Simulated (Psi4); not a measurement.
# C3H2O (propiolaldehyde): HF/6-311+G(d,p)

Aim: the vertical singlet–triplet gap of C3H2O (propiolaldehyde) at HF/6-311+G**, from 2 runs. Input form: a QCSchema input.

Program for the calculation: Psi4 1.11.

## Step 1: The molecule

C3H2O: 6 atoms, total charge 0, spin state singlet. As SMILES, `C#CC=O`. The coordinates come from a PBE0-D4/def2-TZVP relaxation.

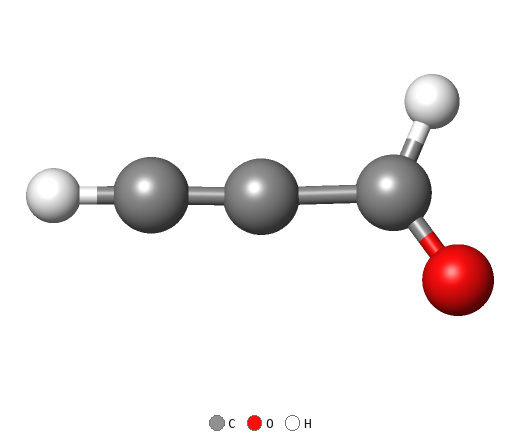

Viewed from a chosen angle; carbon grey, oxygen red, hydrogen white.

## Step 2: The energy at HF/6-311+G(d,p)

input.json

```json
{
  "schema_name": "qcschema_input",
  "schema_version": 1,
  "molecule": {
    "schema_name": "qcschema_molecule",
    "schema_version": 2,
    "symbols": ["C", "C", "C", "O", "H", "H"],
    "geometry": [-0.68426983, 2.01879442, -1.94981942, -0.18179165, 0.38852769, -0.45088865, 0.51551729, -1.5021433, 1.38781487, -0.60301161, -3.45800984, 1.68072242, -1.15896903, 3.44383689, -3.29095805, 2.1920823, -1.01232628, 2.53601246],
    "molecular_charge": 0,
    "molecular_multiplicity": 1,
    "fix_symmetry": "c1"
  },
  "driver": "energy",
  "model": {
    "method": "scf",
    "basis": "6-311+G**"
  },
  "keywords": {
    "reference": "rhf",
    "puream": true,
    "e_convergence": 1e-09,
    "d_convergence": 1e-08,
    "scf_type": "pk",
    "scf_properties": ["WIBERG_LOWDIN_INDICES", "QUADRUPOLE", "DIPOLE"]
  }
}
```

The run is started by

```sh
psi4 --qcschema input.json -n 1 --memory 1600MB
```

stdout:

```text
Psi4 1.11 release

   => Loading Basis Set <=

    Name: 6-311+G**
    Role: ORBITAL
    Keyword: BASIS

         ---------------------------------------------------------
                                   SCF
                              RHF Reference
                        1 Threads,   1525 MiB Core
         ---------------------------------------------------------

  ==> Geometry <==

    Molecular point group: c1
    Full point group: C1

    Geometry (in Bohr), charge = 0, multiplicity = 1:

       Center              X                  Y                   Z               Mass
    ------------   -----------------  -----------------  -----------------  -----------------
         C           -0.447085639150     2.796380979430    -2.208425124740    12.000000000000
         C            0.055392540850     1.166114249430    -0.709494354740    12.000000000000
         C            0.752701480850    -0.724556740570     1.129209165260    12.000000000000
         O           -0.365827419150    -2.680423280570     1.422116715260    15.994914619570
         H           -0.921784839150     4.221423449430    -3.549563754740     1.007825032230
         H            2.429266490850    -0.234739720570     2.277406755260     1.007825032230

  Running in c1 symmetry.

[... 75 lines left out ...]
                        Total Energy        Delta E     RMS |[F,P]|
[... 3 lines left out ...]
   @RHF iter   2:  -189.55798305659499   -5.93352e-02   3.12969e-03 DIIS/ADIIS
[... 2 lines left out ...]
   @RHF iter   5:  -189.59232715282633   -1.98079e-04   5.20102e-05 DIIS
[... 2 lines left out ...]
   @RHF iter   8:  -189.59236048565418   -1.65320e-06   3.80442e-06 DIIS
[... 2 lines left out ...]
   @RHF iter  11:  -189.59236078333129   -1.18390e-08   1.85116e-07 DIIS
[... 2 lines left out ...]
  Energy and wave function converged.
[... 32 lines left out ...]
    Nuclear Repulsion Energy =             89.2712707314186673
[... 2 lines left out ...]
    Total Energy =                       -189.5923607848226027
[... 16 lines left out ...]
 Dipole Z            :          0.2886826           -0.6274852           -0.3388025
[... 2 lines left out ...]
 L = 2.  Multiply by 1.3450342976 to convert [e a0^2] to [Debye ang]
 Quadrupole XX       :        -29.2166125           12.4387411          -16.7778714
 Quadrupole XY       :          5.2699620           -7.0029269           -1.7329649
 Quadrupole XZ       :        -13.7499107           15.4304389            1.6805282
[... 5 lines of this table left out ...]
 Traceless ZZ        :          0.8531711            0.5931163            1.4462874

 ------------------------------------------------------------------------------------

  Wiberg Bond Indices using Orthogonal Lowdin Orbitals:

  Irrep: 1 Size: 6 x 6

                 1                   2                   3                   4                   5

    1     0.00000000000000     2.91443908480927     0.19994217868243     0.08235449380620     0.93039155868376
    2     2.91443908480927     0.00000000000000     1.12635672065137     0.17077644835402     0.12487584392809
    3     0.19994217868243     1.12635672065137     0.00000000000000     2.40546867152135     0.01287274163673
    4     0.08235449380620     0.17077644835402     2.40546867152135     0.00000000000000     0.00243974651476
    5     0.93039155868376     0.12487584392809     0.01287274163673     0.00243974651476     0.00000000000000
    6     0.02002880091516     0.07691080359053     0.86367193729593     0.10461762353334     0.00051060665105

                 6

    1     0.02002880091516
    2     0.07691080359053
    3     0.86367193729593
    4     0.10461762353334
    5     0.00051060665105
    6     0.00000000000000

  Atomic Valences:

 #  #
 Irrep: 1
      1:    4.147156116896817
      2:    4.413358901333278
      3:    4.608312249787804
      4:    2.765656983729684
      5:    1.071090497414388
      6:    1.065739771986004

	total time  =          3 seconds =       0.05 minutes

    Psi4 run time: 0:00:02.45
```

The result, in JSON:

```text
{
 "driver": "energy",
 "model": {
  "method": "scf",
  "basis": "6-311+G**"
 },
 "success": true,
 "return_result": -189.5923607848226,
 "properties": {
  "calcinfo_nbasis": 100,
  "calcinfo_nmo": 100,
  "calcinfo_nalpha": 14,
  "calcinfo_nbeta": 14,
  "calcinfo_natom": 6,
  "nuclear_repulsion_energy": 89.27127073141867,
  "return_energy": -189.5923607848226,
  "scf_one_electron_energy": -433.778903841693,
  "scf_two_electron_energy": 154.91527232545175,
  "scf_dipole_moment": [0.4896714382744414, 1.1803510686463836, -0.3388025148112268],
  "scf_total_energy": -189.5923607848226,
  "scf_iterations": 13
 }
}
```

Wall time 3.6 s (1 thread of Intel Xeon Platinum 8488C (Sapphire Rapids), shared host); peak memory 0.38 GiB.

## Step 3: The triplet: energy and forces at UHF/6-311+G(d,p)

job.json

```json
{
  "schema_name": "qcschema_input",
  "schema_version": 1,
  "molecule": {
    "schema_name": "qcschema_molecule",
    "schema_version": 2,
    "symbols": ["C", "C", "C", "O", "H", "H"],
    "geometry": [-0.68426983, 2.01879442, -1.94981942, -0.18179165, 0.38852769, -0.45088865, 0.51551729, -1.5021433, 1.38781487, -0.60301161, -3.45800984, 1.68072242, -1.15896903, 3.44383689, -3.29095805, 2.1920823, -1.01232628, 2.53601246],
    "molecular_charge": 0,
    "molecular_multiplicity": 3,
    "fix_symmetry": "c1"
  },
  "driver": "gradient",
  "model": {
    "method": "scf",
    "basis": "6-311+G**"
  },
  "keywords": {
    "reference": "uhf",
    "puream": true,
    "e_convergence": 1e-09,
    "d_convergence": 1e-08,
    "scf_type": "pk",
    "maxiter": 200,
    "scf_properties": ["WIBERG_LOWDIN_INDICES", "MULLIKEN_CHARGES", "QUADRUPOLE"]
  }
}
```

The run is started by

```sh
psi4 --qcschema job.json -n 1 --memory 1600MB
```

stdout (excerpt; [...] marks lines left out):

```text
[...]
  Running in c1 symmetry.
[...]
   @UHF iter   1:  -189.34758431408991   -9.53389e-01   4.17046e-03 DIIS/ADIIS
[...]
   @UHF iter  21:  -189.50684357398262   -1.35572e-11   1.01157e-08 DIIS
[...]
   @S^2 Expected:                2.000000000E+00
[...]
  Nuclear repulsion =   89.271270731418667
[...]
    Number of basis functions: 100
[...]
  -Total Gradient:
     Atom            X                  Y                   Z
    ------   -----------------  -----------------  -----------------
       1        0.004235269600    -0.007403860507     0.008515176355
       2       -0.006340233168     0.033787191392    -0.027508606327
       3       -0.091381190311    -0.190301051656     0.043760315098
       4        0.078619456082     0.141857305769    -0.023436636790
       5       -0.002557667071     0.005549574525    -0.005841059709
       6        0.017424364869     0.016510840477     0.004510811372
[...]
```

The result, in JSON:

```text
{
 "driver": "gradient",
 "model": {
  "method": "scf",
  "basis": "6-311+G**"
 },
 "success": true,
 "return_result": [0.004235269599805275, -0.007403860506876747, 0.008515176354954315, -0.0063402331683461675, 0.0337871913916174, -0.027508606326705265, -0.09138119031149593, -0.19030105165615785, 0.0437603150978928, 0.07861945608249576, 0.14185730576866556, -0.023436636789904645, -0.002557667071460476, 0.005549574524878309, -0.005841059709261409, 0.01742436486910831, 0.016510840477394415, 0.004510811372400836],
 "properties": {
  "calcinfo_nbasis": 100,
  "calcinfo_nmo": 100,
  "calcinfo_nalpha": 15,
  "calcinfo_nbeta": 13,
  "calcinfo_natom": 6,
  "nuclear_repulsion_energy": 89.27127073141867,
  "return_energy": -189.50684357398612,
  "return_gradient": [0.004235269599805275, -0.007403860506876747, 0.008515176354954315, -0.0063402331683461675, 0.0337871913916174, -0.027508606326705265, -0.09138119031149593, -0.19030105165615785, 0.0437603150978928, 0.07861945608249576, 0.14185730576866556, -0.023436636789904645, -0.002557667071460476, 0.005549574524878309, -0.005841059709261409, 0.01742436486910831, 0.016510840477394415, 0.004510811372400836],
  "scf_one_electron_energy": -433.48765900267364,
  "scf_two_electron_energy": 154.70954469726885,
  "scf_dipole_moment": [0.2953754527272968, 0.27720652215149055, 0.07827790799791645],
  "scf_total_energy": -189.50684357398612,
  "scf_total_gradient": [0.004235269599805275, -0.007403860506876747, 0.008515176354954315, -0.0063402331683461675, 0.0337871913916174, -0.027508606326705265, -0.09138119031149593, -0.19030105165615785, 0.0437603150978928, 0.07861945608249576, 0.14185730576866556, -0.023436636789904645, -0.002557667071460476, 0.005549574524878309, -0.005841059709261409, 0.01742436486910831, 0.016510840477394415, 0.004510811372400836],
  "scf_iterations": 22
 }
}
```

Wall time 7.8 s (1 thread of Intel Xeon Platinum 8488C (Sapphire Rapids), shared host); peak memory 0.38 GiB.

## Step 4: Results

Level: HF/6-311+G**.

```
                                        quantity          value
                           singlet: total energy  -189.59236 Eh
                          singlet: dipole moment         3.36 D
                            singlet: HOMO energy      -11.68 eV
                            singlet: LUMO energy        1.60 eV
                          singlet: HOMO–LUMO gap       13.27 eV
                           triplet: total energy  -189.50684 Eh
                          triplet: dipole moment         1.05 D
     triplet: HOMO energy (highest over α and β)       -8.37 eV
      triplet: LUMO energy (lowest over α and β)        0.88 eV
                                   triplet: ⟨S²⟩          2.135
               triplet: largest force on an atom    11.086 eV/Å
vertical energy of the triplet above the singlet       2.327 eV
```

In words: At this shape the triplet lies 2.33 eV (225 kJ/mol) above the singlet. ⟨S²⟩ (triplet) is 2.14 where a pure triplet has 2.00: the reference is spin-contaminated. Mulliken charges (triplet) run from -1.71 on C1 to +1.52 on C2; in a basis this large or diffuse they mean little.
